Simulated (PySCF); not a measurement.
# Mo: atomic calculation

- system: Mo, configuration 1s2 2s2 2p6 3s2 3p6 3d10 4s2 4p6 4d5 5s1, multiplicity 7.
- method: unrestricted LDA, cc-pVDZ-PP with ECP28, scalar-relativistic core potential (PySCF)

Log (extracts):
```
damping factor = 0
level_shift factor = 0
DIIS = <class 'pyscf.scf.diis.CDIIS'>
diis_start_cycle = 1
diis_space = 10
diis_damp = 0
SCF conv_tol = 1e-09
SCF conv_tol_grad = None
number electrons alpha = 10  beta = 4
XC functionals = LDA,VWN
    P. A. M. Dirac.,  Math. Proc. Cambridge Philos. Soc. 26, 376 (1930)
    F. Bloch.,  Z. Phys. 57, 545 (1929)
    S. H. Vosko, L. Wilk, and M. Nusair.,  Can. J. Phys. 58, 1200 (1980)
cycle= 1 E= -67.7170052273926  delta_E= -0.00423  |g|= 0.0924  |ddm|= 0.38
cycle= 2 E= -67.7128015928824  delta_E= 0.0042  |g|= 0.13  |ddm|= 0.477
cycle= 3 E= -67.7217111513973  delta_E= -0.00891  |g|= 0.00224  |ddm|= 0.288
cycle= 4 E= -67.7217150688632  delta_E= -3.92e-06  |g|= 0.000311  |ddm|= 0.00393
cycle= 5 E= -67.7217151251934  delta_E= -5.63e-08  |g|= 1.87e-06  |ddm|= 0.000552
cycle= 6 E= -67.7217151251954  delta_E= -2.05e-12  |g|= 4.36e-08  |ddm|= 3.94e-06
converged SCF energy = -67.7217151251954  <S^2> = 12.000092  2S+1 = 7.0000264
```

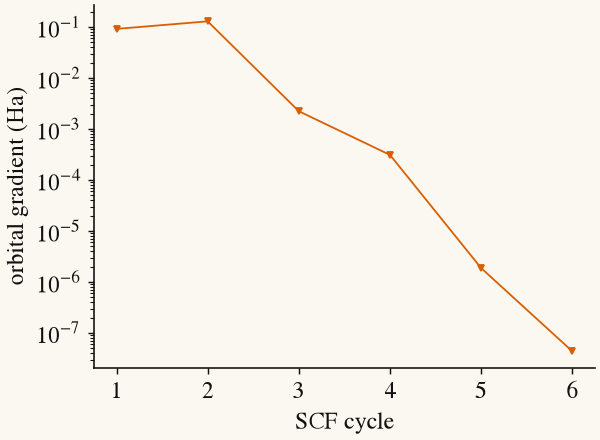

Convergence: orbital gradient against the SCF cycle. The residual falls almost steadily, with no more than small rises or pauses. It goes from 0.092 to 4.4×10⁻⁸ in 6 steps.

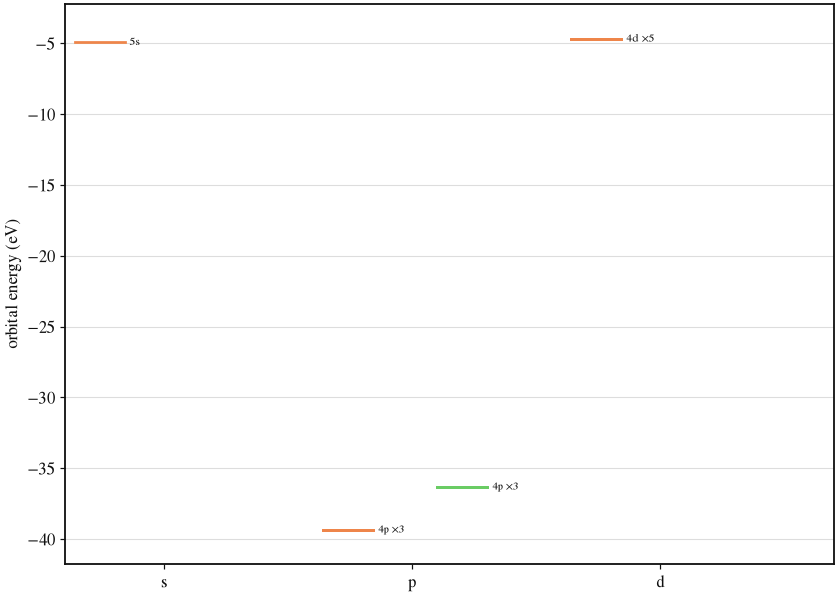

Orbital energies of the mean field, from the top down to −39.3 eV, by angular momentum, α spin at the left of each column and β at the right; ×n counts the orbitals under one label. The highest filled orbital is 4d α at −4.67 eV, the lowest empty one s β at −2.83 eV.

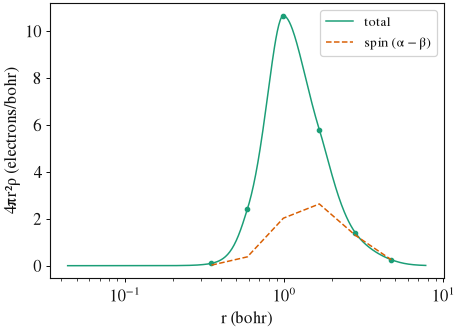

Spherically averaged radial density 4πr²ρ of the mean field (valence electrons alone, under a core potential) and its spin part; markers are the stored points, which are sparse, and the line is a monotone interpolation between them. The largest stored value is 10.7 electrons/bohr at r = 0.99 bohr. Root-mean-square radii of the shells: 4s 1.19, 4p 1.34, 4d 2.22, 5s 3.73 bohr.

The input:
```python
from pyscf import gto, scf, dft, mp, cc
import basis_set_exchange as bse
txt = bse.get_basis("cc-pVDZ-PP", elements=["Mo"], fmt="nwchem", header=False)
cut = txt.index("\nECP")
mol = gto.M(atom="Mo 0 0 0", charge=0, spin=6, symmetry="D2h",
            basis=gto.basis.parse(txt[:cut]),
            ecp={"Mo": gto.basis.parse_ecp(txt[cut:])})
mf = dft.UKS(mol, xc="LDA,VWN")
mf.irrep_nelec = {'Ag': (4, 1), 'B1g': (1, 0), 'B2g': (1, 0), 'B3g': (1, 0), 'B1u': (1, 1), 'B2u': (1, 1), 'B3u': (1, 1)}
mf.kernel()
```

The script is an equivalent of what the driver set up; the driver started from orbitals of its own, so the log can be shorter than this script's would be, and it computed the properties (radii, ⟨L²⟩, response) afterwards. It also set what the script leaves out: ang = 14. It held the occupations shell by shell, which the script's counts by irreducible representation don't always enforce.

Launched within a batch (the task file carries these settings):
```bash
OMP_NUM_THREADS=1 python <driver script> TASK.json OUT
```

What the run reported:

| quantity | value |
| --- | --- |
| outcome | converged |
| total energy (valence electrons, under a core potential) | −67.721715 hartree |
| ⟨S²⟩ | 12.000 |
| SCF iterations | 6 |
| hardware | 1 thread of AMD EPYC, 54 GiB of memory available, shared host |

What is odd here:

One thing in this input was made odd on purpose: angular grid far too coarse. The program ran to the end. The state is spherical (⟨L²⟩ = 0), so a coarse angular grid should matter little or not at all here.

Cost: the PySCF run behind this needed 0.03 s on one thread of AMD EPYC 9R14. The machine was shared with other jobs. Work shared with other runs, such as the integrals, isn't counted.
